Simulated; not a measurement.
InHOCl$_{3}$: several calculations on one system

## 1. Relaxation

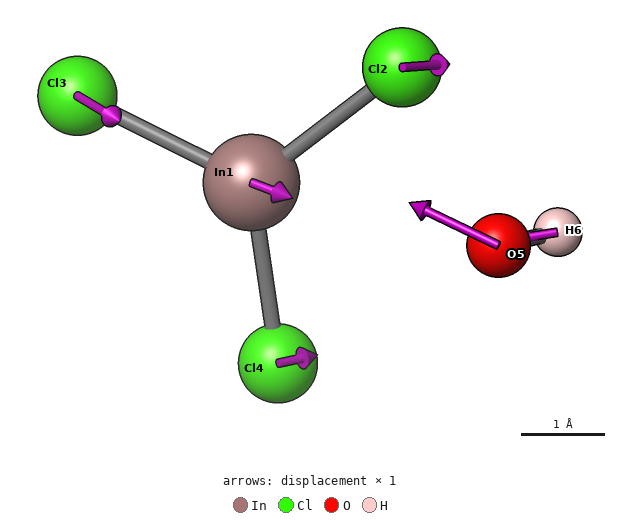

This is a relaxation of InHOCl$_{3}$ (multiplicity 2). The starting structure is drawn; purple arrows show the displacements, at their true length. The two geometries are superimposed by the best rigid fit.

Style: ball-and-stick. Shown from a free direction.

The run was meant to prepare an end point of a later path (reaction) calculation, from a guessed geometry; whether the relaxed structure still is that end point isn't judged here.

Theory: UKS PBE/def2-SVP. Set-up: collinear spin; force threshold 0.03 eV/Å; at most 50 steps.

### What did the optimiser do to the structure, and how much energy did it gain?

The largest move after the best rigid fit is that of O5, 1.25 Å. Largest moves by element: O 1.25 Å, Cl 1.16 Å, H 1.03 Å, In 0.61 Å. Near-neighbour distances that change, for instance: In1–O5 3.828 → 2.176 Å, In1–H6 4.076 → 2.650 Å, Cl2–O5 2.837 → 2.523 Å, In1–Cl2 2.434 → 2.497 Å. New bonds form, among them: In1–O5 (3.83 → 2.18 Å). Bond angles that change, for instance: Cl2–In1–Cl4 123.0° → 112.9°, Cl3–In1–Cl4 120.5° → 124.1°. After 10 accepted moves (11 points after the start) the energy has fallen by 116.0 kJ/mol. Largest force component: 0.68 eV/Å at the start, 0.014 eV/Å at the end. The line search rejected the trial step at point 10 of the run, counted from 0.

Limits of the set-up: the start holds two separate molecules, 2.8 Å apart at their closest, whose relative position is a soft coordinate and is computed without a dispersion correction.

## 2. Relaxation

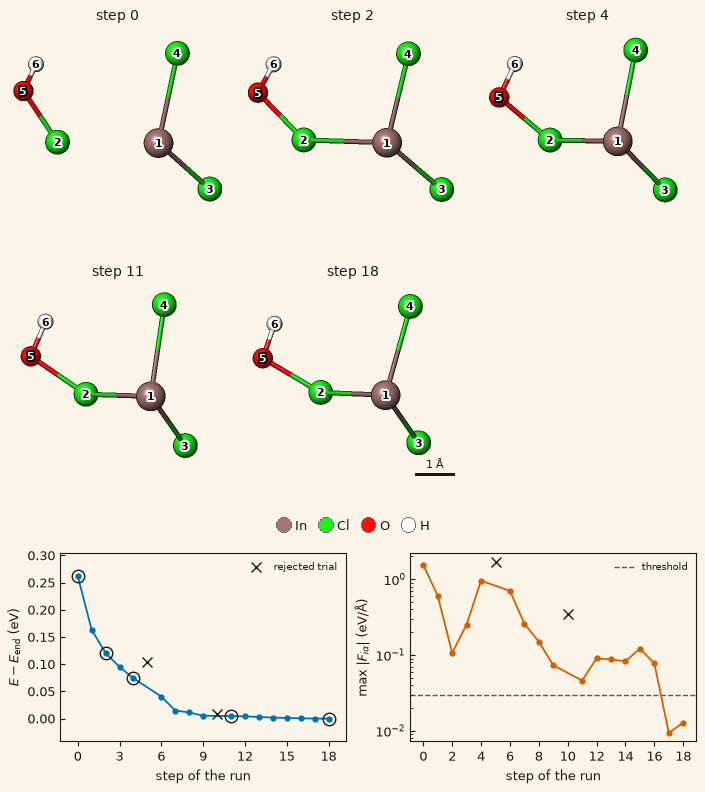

Frames of a relaxation of InHOCl₃ (multiplicity 2), marked on the history of the run. A ball-and-stick model, seen at a tilt.

The run was meant to prepare an end point of a later path (reaction) calculation, from a guessed geometry; whether the relaxed structure still is that end point isn't judged here.

Method: UKS PBE/def2-SVP.

Input
```yaml
crystal:
  periodic: [false, false, false]
  atoms:
    - { symbol: In, position_ang: [-0.066635, 0.773236, -0.207815] }
    - { symbol: Cl, position_ang: [0.924119, 0.090908, 3.222584] }
    - { symbol: Cl, position_ang: [2.000913, -0.293391, -0.871856] }
    - { symbol: Cl, position_ang: [-2.134564, -0.455045, -0.499184] }
    - { symbol: O, position_ang: [-0.521398, 0.021348, 4.021097] }
    - { symbol: H, position_ang: [-0.716834, -0.938156, 4.082274] }
magnetization:
  spin_polarized: true
  initial_magnetization: 1
basis:
  gaussian: { orbitals: def2-SVP }
hamiltonian:
  xc: pbe
relax:
  f_tol: 0.03
  max_steps: 50
```

Run as
```bash
dft run input.yaml --threads 4 --pin off --max-ram 5120MiB --backend cpu --events-out ev --progress --plain --runs-dir out
```

What happens along the run?

Answer. After 16 accepted moves (18 points after the start) the energy has fallen by 0.262 eV. The largest force component goes from 1.5 to 0.013 eV/Å. The line search rejected the trial steps at points 5, 10 of the run, counted from 0. The atom that moves furthest after the best rigid fit is Cl2 (0.79 Å). Largest moves by element: Cl 0.79 Å, O 0.34 Å, H 0.25 Å, In 0.23 Å. Among the contacts that change: Cl2–Cl3 4.251 → 2.895 Å, In1–Cl2 3.635 → 2.855 Å, Cl2–O5 1.653 → 1.753 Å, In1–Cl3 2.419 → 2.467 Å. New bonds form, among them: In1–Cl2 (3.64 → 2.86 Å). Bond angles that change, for instance: Cl2–O5–H6 104.2° → 101.3°. From step 0 to 2: Cl2 moves most (0.38 Å), energy −0.142 eV. From step 2 to 4: Cl and H atoms move most (0.34 Å), energy −0.046 eV. From step 4 to 11: Cl3 moves most (0.29 Å), energy −0.070 eV. From step 11 to 18: Cl4 moves most (0.35 Å), energy −0.005 eV.

| step | E − E(0), eV | largest force component, eV/Å | note |
| --- | --- | --- | --- |
| 0 | 0.0000 | 1.5493 |  |
| 1 | -0.0990 | 0.6068 |  |
| 2 | -0.1416 | 0.1069 |  |
| 3 | -0.1672 | 0.2522 |  |
| 4 | -0.1880 | 0.9573 |  |
| 5 | -0.1573 | 1.7057 | rejected |
| 6 | -0.2217 | 0.7038 |  |
| 7 | -0.2473 | 0.2595 |  |
| 8 | -0.2509 | 0.1506 |  |
| 9 | -0.2569 | 0.0733 |  |
| 10 | -0.2546 | 0.3509 | rejected |
| 11 | -0.2577 | 0.0461 |  |
| 12 | -0.2581 | 0.0904 |  |
| 13 | -0.2592 | 0.0875 |  |
| 14 | -0.2603 | 0.0825 |  |
| 15 | -0.2610 | 0.1219 |  |
| 16 | -0.2616 | 0.0775 |  |
| 17 | -0.2620 | 0.0094 |  |
| 18 | -0.2623 | 0.0128 |  |

Limits of the set-up: the start holds two separate molecules, 3.6 Å apart at their closest, whose relative position is a soft coordinate and is computed without a dispersion correction.

## 3. Path

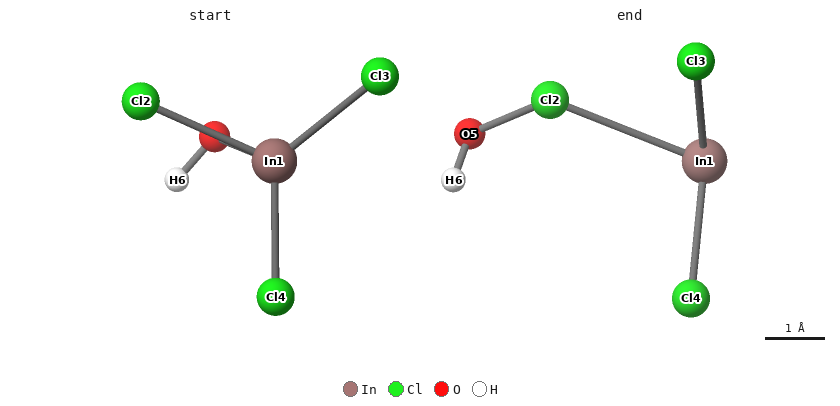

The two relaxed end points of a path for InHOCl$_{3}$ (multiplicity 2). Style: ball-and-stick. Shown at a tilt.

Method: UKS PBE/def2-SVP.

Set-up: 5 movable images; climbing image; force threshold 0.05 eV/Å; iteration limit 60.

Start:
```xyz
6

In   -0.0357   -0.0995    0.9255
Cl    0.9783   -1.7301    2.5223
Cl    1.4784    1.0263   -0.4582
Cl   -2.2209   -0.6823    0.2857
O     0.0206    0.5542    3.0008
H    -0.7351    0.1303    3.4709
```

End:
```xyz
6

In   -0.4906    0.7540   -0.0272
Cl    0.8661   -0.0256    2.3613
Cl    1.7784   -0.1450   -0.3839
Cl   -2.3661   -0.7718   -0.1133
O     0.0911    0.1207    3.9269
H    -0.3933   -0.7333    3.9832
```

Q: What barrier does the band find between them, and by what path?

A: Forward barrier 41.5 kcal/mol, backward barrier 0.1 kcal/mol, with image 5 at the top; the reaction energy is +41.4 kcal/mol. Breaking: In1–O5 (2.18 → 3.92 at the top → 4.05 Å). Forming: Cl2–O5 (2.52 → 1.75 at the top → 1.75 Å). The band converged in 58 iterations, with a climbing image at the top. At the top, the vibrational analysis gives one imaginary mode (42i cm⁻¹), as a transition state must have.

Energies of the converged images:

| image | path (Å) | E (kcal/mol) |
| --- | --- | --- |
| 0 | 0.00 | 0.0 |
| 1 | 1.03 | 4.3 |
| 2 | 2.05 | 11.8 |
| 3 | 3.08 | 26.2 |
| 4 | 4.10 | 40.0 |
| 5 | 5.13 | 41.5 |
| 6 | 5.83 | 41.4 |

The geometry at the top of the path:

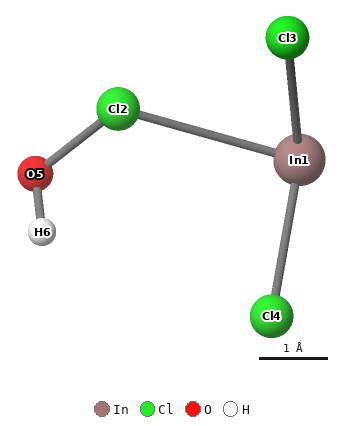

Cost: 9.1 min on 4 threads of Arm Neoverse V1 (shared host), peak memory 0.24 GiB.
